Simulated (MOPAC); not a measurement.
# SiH2OF (SMILES O[SiH]F) at MNDOD

What is the adiabatic ionisation energy of SiH2OF at MNDOD? 

The results are computed with MOPAC 23.2.5.

12 further runs of the same task are left out: 12 set aside as unsound or not needed.

## 1. The molecule

The species is SiH2OF (5 atoms), meant as a doublet with charge 0. As SMILES, `O[SiH]F`. All atoms were displaced at random from a relaxed shape. The run starts from this shape.

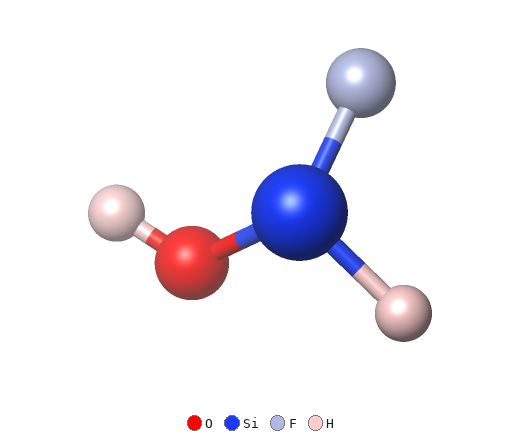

The structure, seen from a chosen angle (oxygen red, silicon blue, fluorine light blue, hydrogen pink).

## 2. A geometry optimisation at MNDOD

The input, input.mop:

```
MNDOD DOUBLET CYCLES=300 DISP MULLIK GNORM=0.01 UHF EF GRADIENTS AUX(PRECISION=6) THREADS=1
FH2OSi optimise

O     -0.603071 1    -0.857401 1    -0.274022 1
Si     0.266665 1     0.260625 1     0.477740 1
F      0.209866 1     1.659400 1    -0.281502 1
H     -1.552878 1    -0.741143 1    -0.342914 1
H      1.706949 1    -0.234523 1     0.419416 1
```

On the command line:

```bash
$ mopac input.mop
```

input.out:

```text
MOPAC v23.2.5
MNDOD CALCULATION RESULTS
[...]
 *  GNORM      - EXIT WHEN GRADIENT NORM DROPS BELOW 0.010
[...]
           Empirical Formula: H2 O Si F  =     5 atoms
      MOLECULAR POINT GROUP   :   C1
[...]
 CYCLE:     1 TIME:   0.008 TIME LEFT:  2.00D  GRAD.:   218.751 HEAT: -124.0531
[...]
 CYCLE:    33 TIME:   0.000 TIME LEFT:  2.00D  GRAD.:     0.018 HEAT: -137.8171
[...]
     SCF FIELD WAS ACHIEVED
[...]
                              SUM =       -137.81711 KCAL/MOL = FINAL HEAT OF FORMATION
          TOTAL ENERGY            =       -918.77344 EV
          ELECTRONIC ENERGY       =      -1748.17873 EV
          CORE-CORE REPULSION     =        829.40529 EV
          COSMO AREA              =         92.60 SQUARE ANGSTROMS
          COSMO VOLUME            =         78.26 CUBIC ANGSTROMS
          GRADIENT NORM           =          0.01758          =       0.00786 PER ATOM
          IONIZATION POTENTIAL    =          9.079228 EV
          ALPHA SOMO LUMO (EV)    =         -9.079  2.066
          BETA  SOMO LUMO (EV)    =        -13.606 -0.435
          NO. OF ALPHA ELECTRONS  =         10
          NO. OF BETA  ELECTRONS  =          9
          MOLECULAR WEIGHT        =         65.0991         POINT GROUP:  C1
[...]
                             CARTESIAN COORDINATES
   1    O       -0.674795398    -0.911548192    -0.236788724
   2   Si        0.332281378     0.246836672     0.486708638
   3    F        0.206379082     1.739183280    -0.290745331
   4    H       -1.563669401    -0.812987488    -0.537544873
   5    H        1.672271398    -0.220546007     0.458488881
           Empirical Formula: H2 O Si F  =     5 atoms
      MOLECULAR POINT GROUP   :   C1
[...]
              NET ATOMIC CHARGES AND DIPOLE CONTRIBUTIONS
  ATOM NO.   TYPE          CHARGE      No. of ELECS.   s-Pop       p-Pop       d-Pop
    1          O          -0.458937        6.4589     1.74448     4.71446
    2         Si           0.753685        3.2463     1.16769     1.63995     0.43868
    3          F          -0.297997        7.2980     1.82963     5.46837
    4          H           0.253652        0.7463     0.74635
    5          H          -0.250403        1.2504     1.25040
 DIPOLE           X         Y         Z       TOTAL
 POINT-CHG.    -1.521    -0.312     1.494     2.155
 HYBRID        -0.141     0.017    -0.845     0.857
 SUM           -1.662    -0.295     0.648     1.809
[...]
                    (S**2)  =    0.751211
[...]
 * JOB ENDED NORMALLY *
[...]
```

Run time: 0.14 s. Hardware: 1 thread of Intel Xeon Platinum 8488C (Sapphire Rapids), shared host.

Step by step:

| step | energy from the first frame kept (eV) | largest force (eV/Å) |
| --- | --- | --- |
| 0 | 0.0000 | 6.4623 |
| 2 | -0.5559 | 0.9543 |
| 4 | -0.5786 | 1.0035 |
| 6 | -0.5924 | 0.0986 |
| 8 | -0.5959 | 0.1130 |
| 10 | -0.5965 | 0.0316 |
| 12 | -0.5967 | 0.0104 |
| 14 | -0.5967 | 0.0205 |
| 16 | -0.5968 | 0.0321 |
| 18 | -0.5968 | 0.0132 |
| 20 | -0.5969 | 0.0027 |
| 22 | -0.5969 | 0.0021 |
| 24 | -0.5969 | 0.0006 |
| 26 | -0.5969 | 0.0006 |
| 28 | -0.5969 | 0.0006 |
| 30 | -0.5969 | 0.0007 |
| 32 | -0.5969 | 0.0006 |

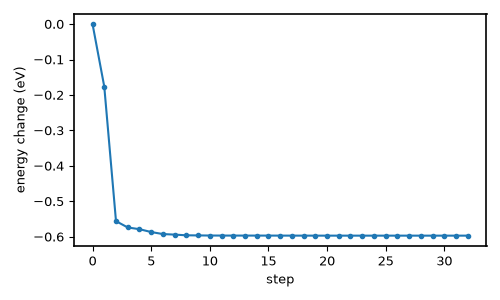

Energy along the run.

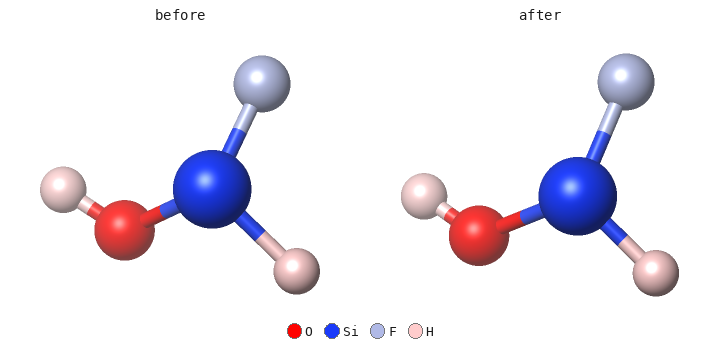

Before and after, at one scale.

After the run. Bond lengths: O1–Si2 1.697 Å, Si2–F3 1.687 Å, O1–H4 0.944 Å, Si2–H5 1.419 Å. Angles: O1–Si2–F3 111.3°, O1–Si2–H5 109.1°, F3–Si2–H5 110.6°, Si2–O1–H4 128.6°.

## 3. The singlet cation: a geometry optimisation at MNDOD

The input, calc.mop:

```
disp cycles=300 gnorm=0.05 charge=1 mndod aux(precision=9) threads=1
FH2OSi optimise

O     -0.674795 +1    -0.911548 +1    -0.236789 +1
Si     0.332281 +1     0.246837 +1     0.486709 +1
F      0.206379 +1     1.739183 +1    -0.290745 +1
H     -1.563669 +1    -0.812987 +1    -0.537545 +1
H      1.672271 +1    -0.220546 +1     0.458489 +1
```

On the command line:

```bash
$ mopac calc.mop
```

calc.out:

```text
MOPAC v23.2.5
MNDOD CALCULATION RESULTS
[...]
 *  GNORM      - EXIT WHEN GRADIENT NORM DROPS BELOW 0.050
[...]
           Empirical Formula: H2 O Si F  =     5 atoms
      MOLECULAR POINT GROUP   :   C1
[...]
 CYCLE:     1 TIME:   0.000 TIME LEFT:  2.00D  GRAD.:   127.869 HEAT:  67.53712
[...]
 CYCLE:    22 TIME:   0.000 TIME LEFT:  2.00D  GRAD.:     0.039 HEAT:  44.88462
[...]
     SCF FIELD WAS ACHIEVED
[...]
                              SUM =         44.88462 KCAL/MOL = FINAL HEAT OF FORMATION
          TOTAL ENERGY            =       -910.85090 EV
          ELECTRONIC ENERGY       =      -1745.50894 EV
          CORE-CORE REPULSION     =        834.65804 EV
          COSMO AREA              =         91.47 SQUARE ANGSTROMS
          COSMO VOLUME            =         77.00 CUBIC ANGSTROMS
          GRADIENT NORM           =          0.03863          =       0.01727 PER ATOM
          IONIZATION POTENTIAL    =         20.623023 EV
          HOMO LUMO ENERGIES (EV) =        -20.623 -6.417
          NO. OF FILLED LEVELS    =          9
          MOLECULAR WEIGHT        =         65.0991         POINT GROUP:  Cs
[...]
                             CARTESIAN COORDINATES
   1    O       -0.730818772    -0.887252200    -0.128022894
   2   Si        0.397764147     0.216164451     0.230695533
   3    F        0.212906126     1.798662350    -0.181425806
   4    H       -1.578957099    -1.046811724    -0.530592967
   5    H        1.536761698    -0.179843397     0.895003882
           Empirical Formula: H2 O Si F  =     5 atoms
      MOLECULAR POINT GROUP   :   Cs
[...]
              NET ATOMIC CHARGES AND DIPOLE CONTRIBUTIONS
  ATOM NO.   TYPE          CHARGE      No. of ELECS.   s-Pop       p-Pop       d-Pop
    1          O          -0.445677        6.4457     1.70131     4.74436
    2         Si           1.417074        2.5829     0.88686     1.25328     0.44279
    3          F          -0.211984        7.2120     1.82344     5.38854
    4          H           0.364478        0.6355     0.63552
    5          H          -0.123891        1.1239     1.12389
 DIPOLE           X         Y         Z       TOTAL
 POINT-CHG.     0.119    -2.017     0.468     2.074
 HYBRID        -0.315     0.034    -0.168     0.358
 SUM           -0.195    -1.982     0.300     2.014
[...]
 * JOB ENDED NORMALLY *
[...]
```

Wall time 0.1 s (1 thread of Intel Xeon Platinum 8488C (Sapphire Rapids), shared host).

The path in brief:

```csv
step,energy from the first frame kept (eV),largest force (eV/Å)
0,0.0000,4.3393
1,-0.2164,5.6317
2,-0.7903,2.4916
3,-0.8377,1.7621
4,-0.8978,0.9337
5,-0.9430,0.7494
6,-0.9662,0.2620
7,-0.9698,0.1234
8,-0.9727,0.1712
9,-0.9785,0.2321
10,-0.9812,0.1291
11,-0.9818,0.0552
12,-0.9820,0.0322
13,-0.9821,0.0408
14,-0.9822,0.0430
15,-0.9823,0.0176
16,-0.9823,0.0097
17,-0.9823,0.0088
18,-0.9823,0.0053
19,-0.9823,0.0066
20,-0.9823,0.0021
21,-0.9823,0.0009
```

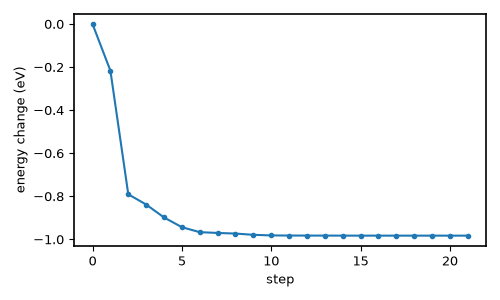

Energy along the run.

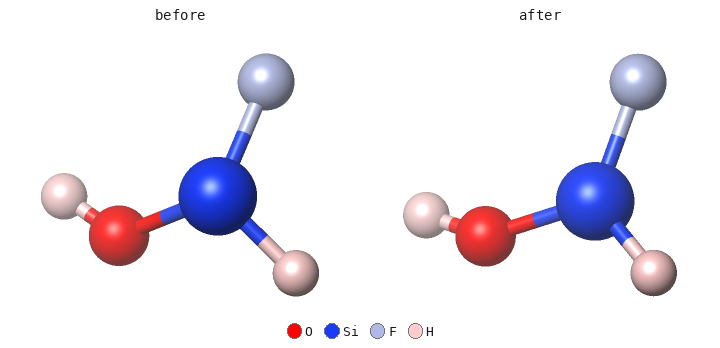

Before and after, at one scale.

After the run. Bond lengths: O1–Si2 1.619 Å, Si2–F3 1.646 Å, O1–H4 0.952 Å, Si2–H5 1.377 Å. Angles: O1–Si2–F3 121.4°, O1–Si2–H5 119.2°, F3–Si2–H5 119.4°, Si2–O1–H4 146.0°.

## 4. What came out

Level: MNDOD.

```
                                                               quantity            value
                                  run 1, MNDOD: total energy at the end     -33.76430 Eh
                                            run 1, MNDOD: dipole moment           1.81 D
                               run 1, MNDOD: HOMO energy (over α and β)         -9.08 eV
                               run 1, MNDOD: LUMO energy (over α and β)         -0.43 eV
                                        run 1, MNDOD: heat of formation  -137.8 kcal/mol
                                                     run 1, MNDOD: ⟨S²⟩            0.751
                                singlet cation: total energy at the end     -33.47315 Eh
                                            singlet cation: HOMO energy        -20.62 eV
                                            singlet cation: LUMO energy         -6.42 eV
                                          singlet cation: HOMO–LUMO gap         14.21 eV
                                      singlet cation: heat of formation    44.9 kcal/mol
adiabatic ionisation energy (to the singlet cation, no zero-point term)         7.923 eV
```

**Reading.** The adiabatic ionisation energy (to the singlet cation, no zero-point term) is 7.92 eV (183 kcal/mol). The optimisation (run 1, MNDOD) took 32 steps and changed the energy by -0.597 eV. The optimisation (singlet cation) took 21 steps and changed the energy by -0.982 eV.
